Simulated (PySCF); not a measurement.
# CHF₃···C₂H₆O (SMILES FC(F)F.COC): what the fields show

Input file:

```
{"job": {"kind": "inter", "xc": "wB97M-D3(BJ)", "basis": "def2-SVPD", "pairs": false}, "charge": 0, "multiplicity": 1, "parts": [{"atoms": "0-4", "charge": 0, "multiplicity": 1}, {"atoms": "5-13", "charge": 0, "multiplicity": 1}]}
F      1.099950    -0.442850     0.670023
C      0.382268    -0.060343    -0.392151
F     -0.793442    -0.692292    -0.345560
F      0.154514     1.251008    -0.289054
H      0.919012    -0.299778    -1.320637
C      2.338496    -1.281846    -4.055074
O      2.302941    -1.211713    -2.657260
C      3.137339    -2.150171    -2.035961
H      2.004560    -2.271622    -4.416013
H      1.663134    -0.512475    -4.448260
H      3.357486    -1.095292    -4.439729
H      3.043835    -2.017687    -0.951262
H      2.844802    -3.183065    -2.298402
H      4.192949    -2.000316    -2.325856
```

Run with:

```sh
OMP_NUM_THREADS=1 python cluster_run.py task.json out
```

Geometry: PBE0-D3(BJ)/def2-SVPD.

Theory: PySCF, wB97M-D3(BJ)/def2-SVPD, SCF density, gas phase.

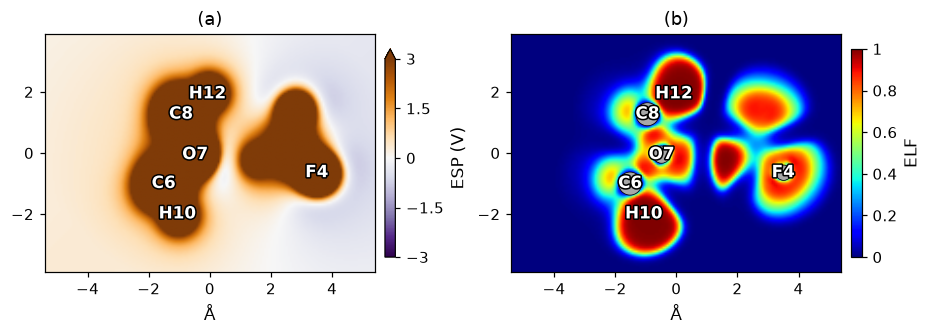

Figure 1. (a) molecular electrostatic potential; (b) electron localisation function on the plane of atoms O7, C8 and H12. Grey discs cover the atomic cores in the ELF map.

Read the bonding off the picture.

The section cuts through F, C, O and H sites.
C–O (1.40 Å): the ELF peaks at about 0.90 between the atoms, as expected for a polar covalent bond.
C–H (1.10 Å): the ELF climbs to about 1 towards the hydrogen, as it does in any bond to H: a covalent bond by its length.
The ELF also peaks beside F4 and F1, away from the bonds: lone-pair regions.
Outside the dense part of the complex the potential is most negative (−0.7 V) near F4.

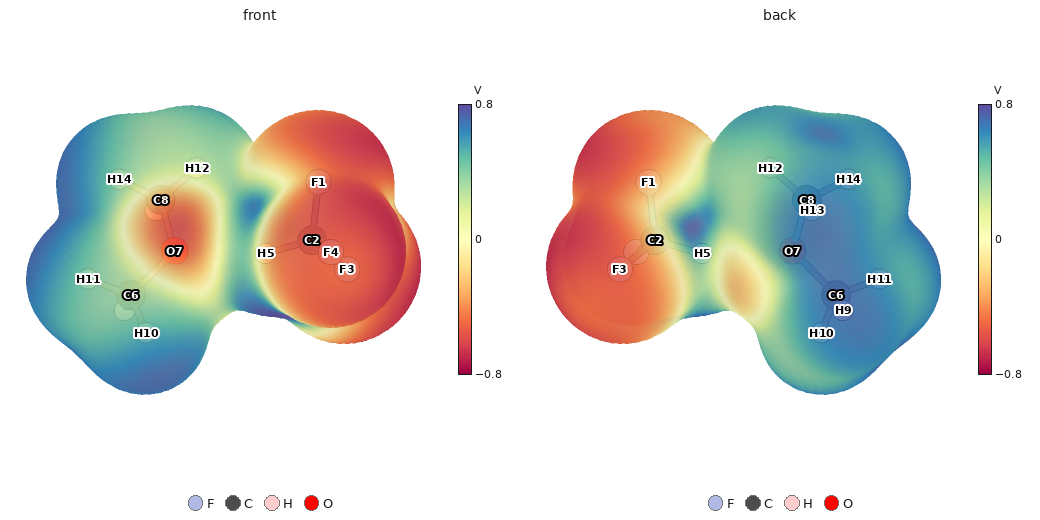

Figure 2. The electrostatic potential painted on the density surface at 0.001 e/bohr³, seen from the front and from behind; the colour scale runs from red (negative) to blue (positive).

Describe the electrostatic potential map.

The most negative region (about −0.7 V) lies over F1, F3 and F4, the most positive (about +0.8 V) over C2, H5, C6 and H10.

What dipole moment does the calculation give?

Its dipole moment is 3.55 D.

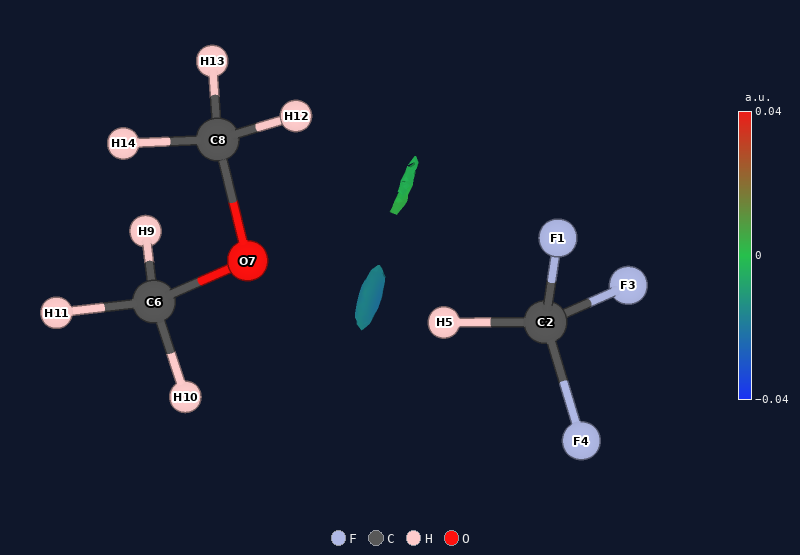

Figure 3. Non-covalent interaction (NCI) plot: the surface where the reduced density gradient is 0.5, for densities under 0.05 a.u., coloured by sign(λ₂)ρ; seen at an oblique angle.

What holds or crowds the atoms apart from the covalent bonds?

Between H5 on one side and O7 on the other: a weakly attractive contact (blue-green).

Cost: the PySCF run behind this (14 atoms in its input) took 2.4 min on one thread of Arm Neoverse N1, with a peak memory of 0.82 GiB. The host was shared, so the time is rough.
